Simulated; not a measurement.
# 1T-GeI₂ monolayer: electron bands in an electric field

1T-GeI₂ monolayer; a = 4.217 Å in the plane. Calculated with the PBE functional (a plane-wave cutoff of 420 eV and 12 × 12 × 1 k-points). The field stands at right angles to the layer. Each panel has its zero at its own valence-band top.

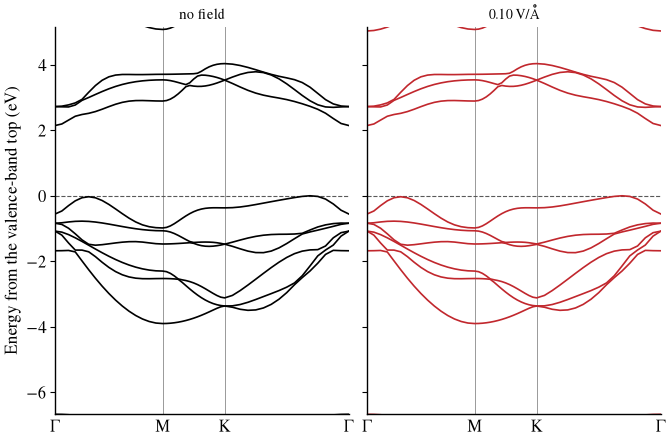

| field | gap on the path (eV) | smallest vertical gap (eV) | valence top | conduction bottom |
| --- | --- | --- | --- | --- |
| no field | 2.14 | 2.54 | between Γ and K (about 31 % of the way from Γ) | Γ |
| 0.10 V/Å | 2.14 | 2.54 | between Γ and K (about 31 % of the way from Γ) | Γ |

The gap on this path changes by less than 0.01 eV. Gaps from PBE tend to fall short of measured ones, often by a third or more. Spin–orbit coupling is left out.

Wall times of the underlying runs (PBE-D3(BJ), GeI2, 3 atoms, k-mesh 12×12×1, cutoff 420 eV), all on 2 threads of Arm Neoverse V1, shared host:

| run | wall time |
| --- | --- |
| SCF, bands and DOS | 22 s |
| SCF and bands | 21 s |
